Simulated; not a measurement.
Single-point calculation, with input and output: Os

Os (P6₃/mmc, 2 atoms in the cell), computed with DFT, LDA, all-electron LAPW, scalar-relativistic, no spin polarisation.

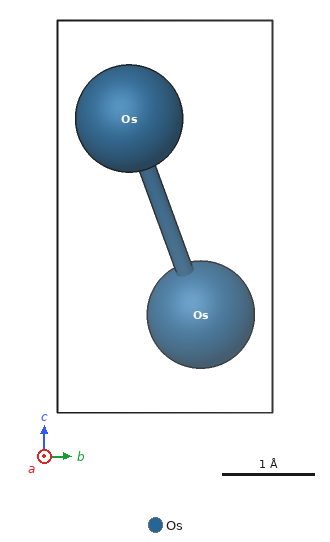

Figure 1. The input geometry (ball-and-stick view of the cell of the calculation, along the a axis). Near neighbours in the crystal (not all of them lie inside the picture): Os has 12 Os at 2.66 to 2.72 Å.

### Input file
```yaml
crystal:
  lattice:
    - [2.7160419036, 0.0, 0.0]
    - [-1.3580209518, 2.3521612862, 0.0]
    - [0.0, 0.0, 4.2886776452]
  atoms:
    - { symbol: Os, position: [0.3333333333, 0.6666666667, 0.25] }
    - { symbol: Os, position: [0.6666666667, 0.3333333333, 0.75] }
kpoints:
  mp_grid: { grid: [21, 21, 12] }
scf:
  occupations: { method: fermi_dirac, width: 0.05 }
hamiltonian:
  xc: lda
  pseudopotentials: { kind: all_electron, lapw: { basis_error: 0.0005 } }
output:
  forces: true
  stress: true
  eigenvalues: true
```

Machine: 1 thread of Intel Xeon @ 2.50GHz (Skylake/Cascade Lake), 16 GiB of memory available, shared host.

Launched with:
```bash
dft run input.yaml --threads 1 --pin off --max-ram 3072MiB --backend cpu --events-out ev --progress --plain --runs-dir out
```

### Log
```
LAPW: plane waves up to 9.217 Å⁻¹, error target 5.0e-4 eV per atom; small_component_spin mean_spin; Os in spheres of 1.328 Å, 46 of its electrons in bands, Dirac shells [] (how accurate: hamiltonian.pseudopotentials.lapw.basis_error, Limitations)
Engine: dft, x86_64-unknown-linux-gnu
Pseudopotentials: kind: all_electron
Pseudopotential: Os, LAPW, valence charge 46, lapw/all_electron/scalar/gaussian/Os, Koelling and Harmon's equation, gaussian nucleus
Functional definition: SPW92
  exchange = slater_x
  correlation = pw_c
Crystal: 2 atoms, lattice volume = 27.399 Å³
Basis set: ecut = 323.6827275383853 eV, 373 PW (Γ), exchange–correlation at level 2
Bands: 56, of which v1, the nominal top of the filled ones, is band 46 counted from 1 (45 counted from 0)
Symmetry: 24 space group operations
Space group: P63/mmc (ITA 194), of the structure as read, at distance tolerance 3.0e-5 Å
k-points: 336 of 5292
Non-local potential: Os, projectors of the file, none
Initial density: superposition of atomic densities (chi_scale 0.1, normalization cell)
Initial wavefunctions: plane waves of lowest kinetic energy (no species holds an atomic orbital)
Functional: x = slater, c = lda
iter 1 solved again at ethr=1.00e-4 eV; its pass at ethr=1.00e-1 eV (dr2=9.22e-2 eV) is discarded
SCF iter   1: F=—  HF=-938320.423490 eV  |F-HF|=—  |Δ(HF+E_count)|=         —  Δρ=2.86e-2  dr2=9.25e-2  ethr=1.00e-4  ⟨swp⟩=3.0  Hψ=116680  notcnv=0
preconditioner: auto → Kerker (q_TF=auto, 3.339 Å⁻¹)  [metal: Δε(μ)=0.012 eV  Ē_g=44.044 eV  σ=0.050 eV  W_gap=0.06  n_scr=22 (ndim 8)  ℏωp=53.1 eV  f_vac=0.000  D(μ)=1.21/eV (n_scr^D=8)]
SCF iter   2: F=—  HF=-938320.097493 eV  |F-HF|=—  |Δ(HF+E_count)|=   3.26e-1  Δρ=1.17e-2  dr2=2.07e-2  ethr=1.00e-4  ⟨swp⟩=2.2  Hψ=57869  notcnv=0
SCF iter   3: F=—  HF=-938320.081373 eV  |F-HF|=—  |Δ(HF+E_count)|=   1.61e-2  Δρ=7.90e-3  dr2=1.08e-2  ethr=2.25e-5  ⟨swp⟩=2.0  Hψ=54540  notcnv=0
SCF iter   4: F=—  HF=-938320.079072 eV  |F-HF|=—  |Δ(HF+E_count)|=   2.30e-3  Δρ=4.40e-3  dr2=4.04e-3  ethr=1.17e-5  ⟨swp⟩=2.0  Hψ=54541  notcnv=0
iter 5 solved again at ethr=3.49e-7 eV; its pass at ethr=4.39e-6 eV (dr2=3.21e-4 eV) is discarded
SCF iter   5: F=—  HF=-938320.078862 eV  |F-HF|=—  |Δ(HF+E_count)|=   2.10e-4  Δρ=1.12e-3  dr2=3.20e-4  ethr=3.49e-7  ⟨swp⟩=2.0  Hψ=92877  notcnv=0
SCF iter   6: F=—  HF=-938320.078850 eV  |F-HF|=—  |Δ(HF+E_count)|=   1.24e-5  Δρ=2.67e-4  dr2=1.34e-5  ethr=3.48e-7  ⟨swp⟩=2.0  Hψ=54541  notcnv=0
SCF iter   7: F=—  HF=-938320.078849 eV  |F-HF|=—  |Δ(HF+E_count)|=   7.32e-7  Δρ=6.42e-5  dr2=1.15e-6  ethr=1.46e-8  ⟨swp⟩=2.0  Hψ=54541  notcnv=0
SCF iter   8: F=-938320.078849 eV  HF=-938320.078849 eV  |F-HF|=3.52e-8  |Δ(HF+E_count)|=   2.06e-7  Δρ=1.84e-5  dr2=8.62e-8  ethr=1.25e-9  ⟨swp⟩=2.0  Hψ=54541  notcnv=0
SCF 1 converged in 8 iterations: F = -938320.078849 eV  dr2 = 8.62e-8
```

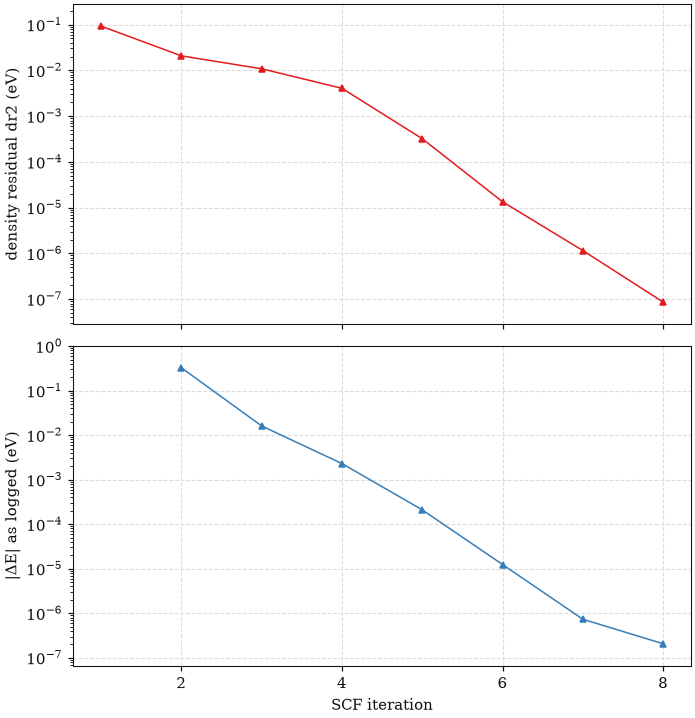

Figure 2. Convergence of the self-consistent field: density residual dr2 and size of the energy change against the SCF iteration. The residual falls at every step.

```
SCF converged after 8 iterations
Free energy (F): -938320.078849 eV
Harris-Foulkes:  -938320.078849 eV  (|F-HF|=3.52e-8)
Internal energy: -938320.067893 eV  (E = F + TS)
E sigma→0 (E₀):  -938320.073371 eV
Entropy (-TS):   -0.010955 eV (-5.478 meV/atom)
Fermi energy:    33.188556 eV
--- Per-component energies (eV) ---
  E_band       = -10156.150667
  E_kinetic    = 1057741.100938
  E_xc         = -17983.145023
  E_electrostatic = -1978078.023808  (all electrons and nuclei)
  E_smearing   = -0.010955  (= −TS)
  E_closure    = 0.000000  (closes the sum)
  E_atoms      = -938295.127481  (free atoms, spherical and without spin; not in F)
  Σ components = -938320.078849   (vs F -938320.078849, Δ=0.00e0)
  Basis errors (estimates in eV, not in F): energy 1.2e-4 per atom: plane waves 1.0e-4 (5.2e-5 summed), levels above the bands 4.6e-144, relativity 1.0e-8, radial functions 1.4e-5, core shells 1.6e-8; eigenvalues (radial functions only) 1.9e-6; not estimated: angular momenta, meshes, grids; target (lapw.basis_error) 5.0e-4; muffin-tin radii Os 1.328 Å
--- Forces (eV/Å), atoms counted from 1 ---
  atom   1  Os    -0.00000000     0.00000000     0.00000000
  atom   2  Os     0.00000000    -0.00000000     0.00000000
  max |Σ_I F_I| component: 1.85e-17 eV/Å
--- Stress (GPa, compression-positive) ---
       -0.000008      -0.000000       0.000000
       -0.000000      -0.000008       0.000000
        0.000000       0.000000      -0.002364
  P = ⅓ Tr σ = -0.0008 GPa (-0.008 kbar)
--- Band table (eV; the first three rows and the last of 336) ---
  k-point 0: bands = ["-431.8725", "-431.8725", "-431.8656", "-431.8656", "-431.8656", "-431.8656", "-233.9800", "-233.9800", "-233.9678", "-233.9678", "-233.9678", "-233.9678", "-233.9674", "-233.9674", "-233.9674", "-233.9674", "-53.4920", "-53.3638", "-14.0033", "-13.9938", "-13.9938", "-13.9915", "-13.9904", "-13.9900", "-13.9820", "-13.9820", "-13.9805", "-13.9805", "-13.9792", "-13.9792", "-13.9722", "-13.9710", "-13.5133", "-12.5020", "-12.5020", "-12.3122", "-12.3122", "-12.2522", "22.0531", "25.1709", "30.0011", "30.0011", "30.2742", "30.8750", "30.8750", "31.5476", "31.5476", "33.2762", "34.9118", "34.9118", "42.3979", "46.5241", "48.9639", "50.3130", "55.1760", "55.1760"]
  k-point 1: bands = ["-431.8725", "-431.8725", "-431.8656", "-431.8656", "-431.8656", "-431.8656", "-233.9800", "-233.9800", "-233.9678", "-233.9678", "-233.9678", "-233.9678", "-233.9674", "-233.9674", "-233.9674", "-233.9674", "-53.4899", "-53.3660", "-14.0032", "-13.9940", "-13.9940", "-13.9914", "-13.9912", "-13.9895", "-13.9822", "-13.9822", "-13.9815", "-13.9815", "-13.9778", "-13.9778", "-13.9722", "-13.9710", "-13.4930", "-12.4988", "-12.4988", "-12.3154", "-12.3154", "-12.2751", "22.1430", "25.1854", "29.9408", "29.9408", "30.2213", "30.8144", "30.8144", "31.6890", "31.6890", "32.9720", "34.9270", "34.9270", "42.8110", "46.3067", "49.4031", "49.9916", "53.9320", "53.9320"]
  k-point 2: bands = ["-431.8725", "-431.8725", "-431.8656", "-431.8656", "-431.8656", "-431.8656", "-233.9800", "-233.9800", "-233.9678", "-233.9678", "-233.9678", "-233.9678", "-233.9674", "-233.9674", "-233.9674", "-233.9674", "-53.4835", "-53.3725", "-14.0027", "-13.9943", "-13.9943", "-13.9925", "-13.9912", "-13.9890", "-13.9845", "-13.9845", "-13.9803", "-13.9803", "-13.9762", "-13.9762", "-13.9721", "-13.9711", "-13.4334", "-12.4894", "-12.4894", "-12.3419", "-12.3250", "-12.3250", "22.4070", "25.2183", "29.8184", "29.8184", "30.0734", "30.6510", "30.6510", "32.0493", "32.0493", "32.2134", "34.9478", "34.9478", "43.9032", "45.9456", "49.2433", "50.3946", "52.9522", "52.9522"]
  k-point 335: bands = ["-431.8725", "-431.8725", "-431.8656", "-431.8656", "-431.8656", "-431.8656", "-233.9800", "-233.9800", "-233.9678", "-233.9678", "-233.9678", "-233.9678", "-233.9674", "-233.9674", "-233.9674", "-233.9674", "-53.3563", "-53.3563", "-13.9936", "-13.9936", "-13.9925", "-13.9925", "-13.9916", "-13.9916", "-13.9895", "-13.9895", "-13.9791", "-13.9791", "-13.9778", "-13.9778", "-13.9775", "-13.9775", "-13.2549", "-13.2549", "-12.9687", "-12.9687", "-12.4735", "-12.4735", "27.1521", "27.1521", "28.0883", "28.0883", "29.6744", "29.6744", "31.7478", "31.7478", "34.8409", "34.8409", "41.7493", "41.7493", "42.7096", "42.7096", "44.8379", "44.8379", "53.0200", "53.0200"]
```

### Results in brief

| quantity | value |
| --- | --- |
| outcome | converged |
| space group (tolerance 0.01 Å) | P6₃/mmc (194) |
| electrons in bands (core shells apart) | 92 |
| free energy | −938320.0788 eV |
| Fermi energy | 33.189 eV |
| pressure | 0.00 GPa |
| largest force (length of the vector) | under 0.001 eV/Å |
| wall time | 2.8 min |
| peak memory | 1.5 GiB |

### Notes

Spin–orbit coupling is left out, which matters for Os.
